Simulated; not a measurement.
Single-point calculation, with input and output: CmSi₂ (part 1 of 2)

The run: single-point calculation of CmSi₂ (P6/mmm, 6 atoms in the cell). Method and program: DFT, PBE, plane waves, PAW, Ueff = 2 eV on Cm f, spin-polarised.

The structure was built on a prototype by a generator; it need not be a known phase. Figures and captions count atoms from 1; the log counts them from 0 in places.

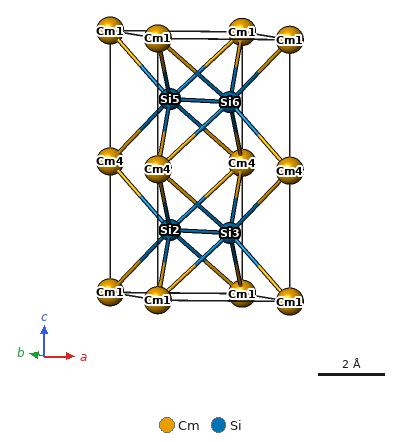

The input geometry (ball-and-stick view of the cell of the calculation, seen at an oblique angle; atoms are numbered from 1 in the order of the input). Near neighbours in the crystal (not all of them lie inside the picture): Cm has 12 Si at 3.10 Å; Si has 6 Cm at 3.10 Å and 3 Si at 2.36 Å.

### Input file
```yaml
crystal:
  lattice:
    - [4.092283055104, -2.886763180836e-11, 0.0]
    - [-2.046141527527, 3.544021085211, 0.0]
    - [0.0, 0.0, 8.0327241743]
  atoms:
    - { symbol: Cm, position: [0.0, 0.0, 0.0], spin: 7.0 }
    - { symbol: Si, position: [0.3333333333333, 0.6666666666667, 0.250000873] }
    - { symbol: Si, position: [0.6666666666667, 0.3333333333333, 0.250000873] }
    - { symbol: Cm, position: [0.0, 0.0, 0.5], spin: -7.0 }
    - { symbol: Si, position: [0.3333333333333, 0.6666666666667, 0.749999127] }
    - { symbol: Si, position: [0.6666666666667, 0.3333333333333, 0.749999127] }
basis:
  ecutwfc: 420
  ecutrho_ratio: 4
kpoints:
  mp_grid: { grid: [8, 8, 4], shift: [0.5, 0.5, 0.5] }
hamiltonian:
  xc: pbe
  hubbard: { sites: [{ species: Cm, l: f, u_eff: 2.0 }] }
scf:
  occupations: { method: gaussian, width: 0.05 }
  mixing: { preconditioner: ldos }
  lower_state_search: "off"
output:
  forces: true
  stress: true
  write_density: true
  write_potential: true
  elf: true
  volumetric_format: npy
magnetization:
  spin_polarized: true
```

Command:
```bash
dft run input.yaml --threads 2 --pin off --max-ram 3072MiB --backend cpu --events-out ev --progress --plain --runs-dir out
```

### What the program printed
```
Warning: crystal.symmetry: narrowed to the stabiliser of the k-point mesh — unitary ops 24 → 8, anti-unitary 24 → 8; excluded 32 operations that carry a point of the 8×8×4 mesh (shift [0.5, 0.5, 0.5]) off the mesh (the run samples exactly the mesh kpoints.mp_grid names, as under crystal.symmetry.detect: false, and its converged state has the mesh's symmetry, not the crystal's; ε∞, the Born charges and the force constants of a linear response (`dielectric:` by the response, `phonons.method: dfpt`) are averaged over those of the crystal's operations that the state keeps within a tolerance, where `mesh_tensors`, `unaveraged_element` or `gamma_mean_max_change_ev_ang2` stands beside them; a row that `dielectric.field_direction` solves alone is averaged likewise, with nothing beside; a Γ-centred mesh of equal divisions is mapped onto itself by every operation and keeps the whole group, as does a half-shifted one under kpoints.further_shifts: images)
Cm: projections on atomic orbitals take those of the free atom [Xe 4f14 5d10] 5f7 6s2 6p6 6d1 7s2, of charge +0.00 (hamiltonian.pseudopotentials.projection_atoms); the dataset's partial waves leave at most 1.5e-4 of an orbital's norm unspanned inside its sphere
Si: projections on atomic orbitals take those of the free atom [Ne] 3s2 3p2, of charge +0.00 (hamiltonian.pseudopotentials.projection_atoms); the dataset's partial waves leave at most 6.1e-8 of an orbital's norm unspanned inside its sphere
Engine: dft, aarch64-unknown-linux-gnu
Pseudopotentials: kind: paw
Pseudopotential: Cm, paw, valence charge 18, recommended cutoff 420 eV (normal), Cm.paw
Pseudopotential: Si, paw, valence charge 4, recommended cutoff 420 eV (normal), Si.paw
Functional definition: PBE
  parameter kappa = 0.804
  parameter beta = 0.06672455060314922
  exchange = pbe_x(kappa = kappa, mu = beta*pi^2/3)
  correlation = pbe_c(beta = beta)
Crystal: 6 atoms, lattice volume = 116.500 Å³
Basis set: ecut = 420 eV, 2283 PW (Γ), exchange–correlation on 60×60×108 points (8 copies of the dense FFT grid, shifted against one another)
Bands: 40, of which v1, the nominal top of the filled ones, is band 26 counted from 1 (25 counted from 0)
Symmetry: 8 space group operations
k-points: 40 of 256
Non-local potential: Cm, projectors of the file, l = 0: 3, l = 1: 2, l = 2: 2, l = 3: 3
Non-local potential: Si, projectors of the file, l = 0: 2, l = 1: 2, l = 2: 2
PAW form: soft (Blöchl's): semilocal exchange-correlation on the pseudo side does not see the compensation charge
PAW one-centre angular grid: Cm, 590 points (default); XC on 64 Gauss nodes
PAW one-centre angular grid: Si, 110 points (default); XC on 64 Gauss nodes
Initial density: superposition of atomic densities (chi_scale 0.1, normalization cell, long waves kept (reshape's long-wave potential 0.00 eV rms))
Starting moments: Σ|m| = 14 μB on 2 of 6 sites
Initial wavefunctions: pseudopotential atomic-orbital guess
Functional: x = pbe(κ = 0.804, μ = 0.2195149727645171), c = pbe(β = 0.06672455060314922)
spin=Collinear: LDOS preconditioning applied to the charge; magnetization (m = ρ↑ − ρ↓) channel mixes plain (no charge-response kernel on spin).
WARN: the translation (0, 0, 0.5) carries every atom to within crystal.symmetry.tolerance of an atom of its element with the starting moment reversed, but both spin channels are solved: site 1 translated lies 1.75e-6 (fractional; 1.40e-5 Å) from site 4 (counted from 0 in this solve's list of atoms, which can differ from the deck's where the deck declares a space group, asks for a supercell or sets defects), and one channel is solved only where every such distance is under 5.68e-14 (fractional). A two-channel solve makes about twice the Hamiltonian applications of a one-channel solve. Where the deck types every atom, coordinates typed digit for digit as the partner's plus the translation, between 0 and 1 (0.2553 and 0.7553), lie under that distance; relaxed ones, or ones converted from Cartesian, may not. crystal.symmetry.spin_inversion_symmetry: false solves both channels without this notice (see the input reference for what else it changes)
SCF iter   1: F=—  HF=-34932.367208 eV  |F-HF|=—  |Δ(HF+E_count)|=         —  Δρ=1.11e-1 (↑1.11e-1 ↓1.11e-1)  dr2=2.43e0  dr2_m=1.27e1  M=0.000 μB ∫|m|=14.753 μB  β_m=1.00  ethr=3.10e-3  ⟨swp⟩=6.2  Hψ=14380  notcnv=0  defer=33
SCF iter   2: F=—  HF=-34927.043627 eV  |F-HF|=—  |Δ(HF+E_count)|=    5.32e0  Δρ=1.58e-2 (↑1.58e-2 ↓1.58e-2)  dr2=4.54e-1  dr2_m=1.47e-1  M=0.000 μB ∫|m|=14.642 μB  β_m=1.00  ethr=3.10e-3  ⟨swp⟩=2.0  Hψ=6564  notcnv=0  defer=476
SCF iter   3: F=—  HF=-34930.235392 eV  |F-HF|=—  |Δ(HF+E_count)|=    3.19e0  Δρ=5.91e-3 (↑5.91e-3 ↓5.91e-3)  dr2=1.18e-1  dr2_m=1.65e-3  M=-0.000 μB ∫|m|=14.552 μB  β_m=0.30  ethr=8.73e-4  ⟨swp⟩=2.0  Hψ=5368  notcnv=0  defer=476
SCF iter   4: F=—  HF=-34932.168615 eV  |F-HF|=—  |Δ(HF+E_count)|=    1.93e0  Δρ=2.29e-3 (↑2.29e-3 ↓2.29e-3)  dr2=2.68e-2  dr2_m=5.63e-4  M=0.000 μB ∫|m|=14.580 μB  β_m=1.00  ethr=2.26e-4  ⟨swp⟩=2.3  Hψ=6601  notcnv=0  defer=490
SCF iter   5: F=—  HF=-34933.380723 eV  |F-HF|=—  |Δ(HF+E_count)|=    1.21e0  Δρ=1.54e-3 (↑1.54e-3 ↓1.54e-3)  dr2=5.43e-3  dr2_m=2.03e-4  M=0.000 μB ∫|m|=14.566 μB  β_m=1.00  ethr=5.16e-5  ⟨swp⟩=2.0  Hψ=5422  notcnv=0  defer=490
SCF iter   6: F=—  HF=-34933.932628 eV  |F-HF|=—  |Δ(HF+E_count)|=   5.52e-1  Δρ=7.85e-4 (↑7.85e-4 ↓7.80e-4)  dr2=1.38e-3  dr2_m=1.66e-4  M=-0.000 μB ∫|m|=14.566 μB  β_m=1.00  ethr=1.04e-5  ⟨swp⟩=3.0  Hψ=5832  notcnv=0  defer=490
SCF iter   7: F=—  HF=-34934.182421 eV  |F-HF|=—  |Δ(HF+E_count)|=   2.50e-1  Δρ=4.22e-4 (↑4.22e-4 ↓4.21e-4)  dr2=3.08e-4  dr2_m=9.22e-5  M=-0.000 μB ∫|m|=14.572 μB  β_m=1.00  ethr=2.66e-6  ⟨swp⟩=3.0  Hψ=5558  notcnv=0  defer=490
SCF iter   8: F=—  HF=-34934.299815 eV  |F-HF|=—  |Δ(HF+E_count)|=   1.17e-1  Δρ=2.61e-4 (↑2.61e-4 ↓2.59e-4)  dr2=2.77e-4  dr2_m=1.53e-5  M=0.000 μB ∫|m|=14.579 μB  β_m=1.00  ethr=5.93e-7  ⟨swp⟩=3.0  Hψ=5498  notcnv=0  defer=490
SCF iter   9: F=—  HF=-34934.359993 eV  |F-HF|=—  |Δ(HF+E_count)|=   6.02e-2  Δρ=8.10e-5 (↑8.04e-5 ↓8.10e-5)  dr2=5.84e-6  dr2_m=5.30e-6  M=0.000 μB ∫|m|=14.581 μB  β_m=0.30  ethr=5.33e-7  ⟨swp⟩=2.0  Hψ=4795  notcnv=0  defer=490
Mixer restart at iter 9: flushing history
spin-set hold released at iteration 9 (site moments contracting): the magnetisation degrees of freedom join the quasi-Newton model from the next iteration; the mixer history was flushed
SCF iter  10: F=—  HF=-34934.389502 eV  |F-HF|=—  |Δ(HF+E_count)|=   2.95e-2  Δρ=9.44e-5 (↑9.44e-5 ↓9.44e-5)  dr2=8.81e-6  dr2_m=7.76e-6  M=0.000 μB ∫|m|=14.582 μB  β_m=0.65  ethr=1.12e-8  ⟨swp⟩=3.0  Hψ=6445  notcnv=0  defer=490
SCF iter  11: F=—  HF=-34934.418953 eV  |F-HF|=—  |Δ(HF+E_count)|=   2.95e-2  Δρ=9.57e-5 (↑9.57e-5 ↓9.55e-5)  dr2=5.11e-5  dr2_m=2.58e-6  M=0.000 μB ∫|m|=14.586 μB  β_m=0.67  ethr=1.12e-8  ⟨swp⟩=3.0  Hψ=7609  notcnv=0  defer=490
SCF iter  12: F=—  HF=-34934.418946 eV  |F-HF|=—  |Δ(HF+E_count)|=   6.45e-6  Δρ=3.92e-5 (↑3.92e-5 ↓3.89e-5)  dr2=3.09e-6  dr2_m=5.11e-7  M=0.000 μB ∫|m|=14.586 μB  β_m=0.63  ethr=1.12e-8  ⟨swp⟩=2.0  Hψ=4938  notcnv=0  defer=488
SCF iter  13: F=—  HF=-34934.418945 eV  |F-HF|=—  |Δ(HF+E_count)|=   1.44e-6  Δρ=1.25e-5 (↑1.24e-5 ↓1.25e-5)  dr2=7.35e-7  dr2_m=8.07e-8  M=0.000 μB ∫|m|=14.586 μB  β_m=0.70  ethr=5.94e-9  ⟨swp⟩=2.0  Hψ=4788  notcnv=0  defer=488
SCF iter  14: F=—  HF=-34934.418945 eV  |F-HF|=—  |Δ(HF+E_count)|=   1.82e-8  Δρ=6.15e-6 (↑6.15e-6 ↓6.13e-6)  dr2=1.45e-7  dr2_m=2.10e-8  M=0.000 μB ∫|m|=14.586 μB  β_m=0.85  ethr=1.41e-9  ⟨swp⟩=2.9  Hψ=4619  notcnv=0  defer=490
SCF iter  15: F=-34934.418945 eV  HF=-34934.418945 eV  |F-HF|=1.11e-8  |Δ(HF+E_count)|=   9.32e-9  Δρ=2.09e-6 (↑2.05e-6 ↓2.09e-6)  dr2=2.04e-8  dr2_m=2.11e-9  M=0.000 μB ∫|m|=14.586 μB  ethr=1.92e-10  ⟨swp⟩=14.6  Hψ=20158  notcnv=0
SCF 1 converged in 15 iterations: F = -34934.418945 eV  dr2 = 2.04e-8
  greatest PAW one-centre occupation: 0.994 electrons in one spin orbital (limit 2), on the Cm atom at site 3 (counted from 0), in its partial waves of l = 0
```

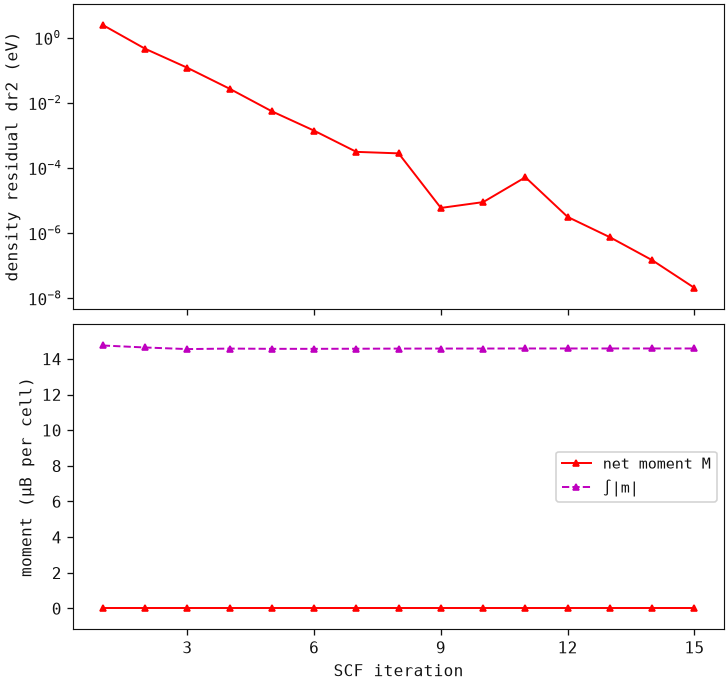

Convergence of the self-consistent field: density residual dr2 and magnetic moment against the SCF iteration. The residual comes down, with one marked jump up, by a factor of about 6, at step 11. The net moment stays at 0.0 μB per cell.

```
SCF converged after 15 iterations
Magnetization: 0.0000 μB (26.0000 up, 26.0000 down)
Absolute magnetization: 14.5932 μB (∫|ρ↑−ρ↓|, with the PAW one-centre terms)
Spin contamination: 7.1975 ħ² per cell (⟨S²⟩ above its minimum at these occupations)
Per-site moments (μB) at R_I (Å): [(6.808931598085027, 1.2790879039551872), (-4.213569067024668e-8, 0.9746057984290684), (-4.2135690483941046e-8, 0.9746057984290684), (-6.80892372895683, 1.2790841571759322), (-4.213569071750007e-8, 0.9746057984290684), (-4.2135690522783284e-8, 0.9746057984290684)]
Free energy (F): -34934.418945 eV
Harris-Foulkes:  -34934.418945 eV  (|F-HF|=1.11e-8)
Internal energy: -34934.415301 eV  (E = F + TS)
E sigma→0 (E₀):  -34934.417123 eV
Entropy (-TS):   -0.003644 eV (-0.607 meV/atom)
Fermi energy:    13.328528 eV
--- Per-component energies (eV) ---
  E_band       = 83.470679
  E_kinetic    = 885.344904
  E_local      = -4008.893417  (includes V_loc(G=0)·N_el)
  E_nonlocal   = 1657.919186
  E_hartree    = 1550.184300
  E_xc         = -579.362637
  E_vxc        = -580.281374  (∫ρ·V_xc dr)
  E_hubbard    = 0.495285  (on-site DFT+U / exact-exchange correction)
  E_vhub       = -13.297973  (the Hubbard potential's part of the band-sum identity)
  E_paw        = -29858.004785  (= ΣΔE_a)
  E_vpaw       = -957.697175  (= ΣTr[D̂ρ^β])
  E_aug_tail   = 0.000027  (compensation charges beyond the density's cutoff)
  E_ewald      = -4582.098164
  E_smearing   = -0.003644  (= −TS)
  E_closure    = 0.000000  (closes the sum)
  Σ components = -34934.418945   (vs F -34934.418945, Δ=0.00e0)
--- Forces (eV/Å), atoms counted from 1 ---
  atom   1  Cm     0.00000000     0.00000000     0.00000000
  atom   2  Si     0.01203719    -0.00694967    -0.00003318
  atom   3  Si    -0.01203719     0.00694967    -0.00003318
  atom   4  Cm     0.00000000     0.00000000     0.00000000
  atom   5  Si     0.01203719    -0.00694967     0.00003318
  atom   6  Si    -0.01203719     0.00694967     0.00003318
  max |Σ_I F_I| component: 1.67e-16 eV/Å
--- Stress (GPa, compression-positive) ---
        0.230092      -0.312502       0.000000
       -0.312502      -0.130754       0.000000
        0.000000       0.000000       0.581151
  P = ⅓ Tr σ = 0.2268 GPa (2.268 kbar)
--- Band table (eV; the first three rows and the last of 80) ---
  k-point 0 ↑: bands = ["-38.5587", "-34.8023", "-8.6583", "-8.4417", "-8.4145", "-5.9768", "-5.7184", "-5.6811", "1.4183", "2.7066", "7.4496", "8.7050", "8.7654", "8.9515", "9.0793", "9.1524", "9.1537", "9.3308", "9.4128", "9.9651", "10.0829", "10.5229", "11.0594", "12.2729", "12.4807", "12.8350", "12.8692", "13.5062", "13.9813", "14.0305", "14.3132", "14.3793", "15.0479", "15.1248", "15.2181", "15.3228", "15.3905", "15.7267", "15.7506", "16.8141"]
  k-point 1 ↑: bands = ["-38.5587", "-34.8023", "-8.6530", "-8.4417", "-8.4144", "-5.9919", "-5.7185", "-5.6812", "1.7469", "2.2696", "8.1850", "8.6775", "8.7995", "8.9338", "8.9501", "9.1509", "9.1842", "9.3334", "9.5142", "9.8189", "9.9324", "10.0814", "10.4702", "12.4716", "12.8240", "12.8519", "13.1126", "13.5687", "13.8946", "14.1812", "14.1829", "14.5650", "14.9379", "15.0201", "15.2892", "15.3282", "15.6519", "15.6668", "15.8525", "16.2022"]
```

Timing: the run behind this (6 atoms in its input) took 18 s (wall time) on 2 threads of Arm Neoverse V2, with a peak memory of 0.7 GiB. The host was shared, and the program was a development build.
